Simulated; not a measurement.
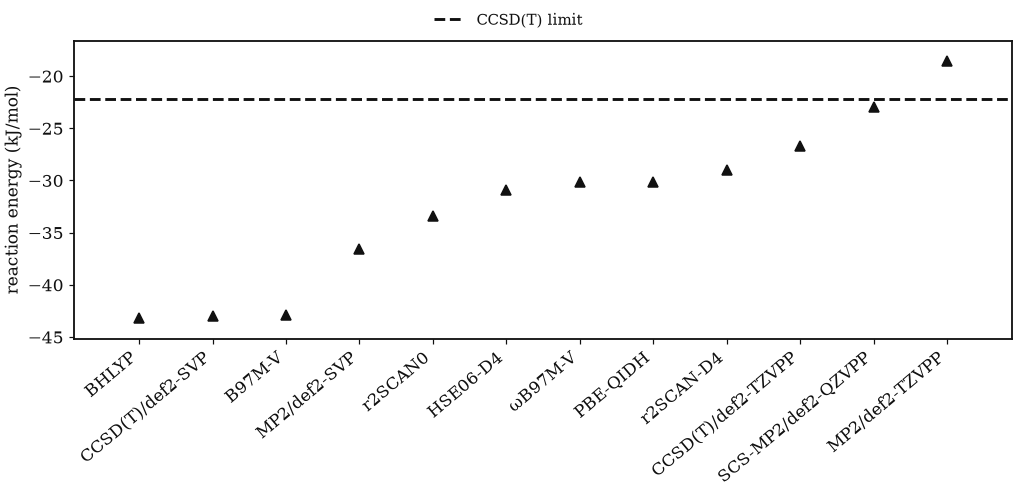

Electronic reaction energy of CH₅BrOSn ([CH3][SnH]([OH])[Br]) + H₂ ([H][H]) → SnH₃OBr ([OH][SnH2][Br]) + CH₄ (C) (SMILES in brackets) at several levels (functionals in def2-TZVPP unless a basis is named), isolated molecules at PBE0-D4 triple-zeta geometries, minima by their frequencies, no zero-point or thermal terms. The line is frozen-core CCSD(T) at the basis limit (MP2 extrapolated from triple and quadruple zeta, plus CCSD(T) less MP2 in a smaller set). PBE-QIDH holds a correlation term that converges slowly with the basis, so part of the distance to the limit is basis error. No dispersion term is added to BHLYP, r2SCAN0 and PBE-QIDH. The distance of CCSD(T)/def2-SVP, MP2/def2-SVP, CCSD(T)/def2-TZVPP, SCS-MP2/def2-QZVPP and MP2/def2-TZVPP to the limit includes basis error. Core potentials past Kr. The limit lies 4.5 kJ/mol from CCSD(T)/def2-TZVPP, so the line itself is uncertain by a part of that.

**What range do the values span, the line included?**

From −43.2 kJ/mol (BHLYP) to −18.6 kJ/mol (MP2/def2-TZVPP).

**What do zero-point energy and temperature add?**

Zero-point change 14.2 kJ/mol; at 298.15 K and 1 bar the CCSD(T) limit plus thermal terms gives an enthalpy of reaction of −12.2 and a free energy of −14.3 kJ/mol (harmonic PBE0-D4 modes, ideal gas).

Caveats: no scalar relativity up to krypton; outer-core shells are correlated without core-valence functions, which makes the correlated values less sure; spin-orbit coupling is left out, and with Sn it can shift these values.
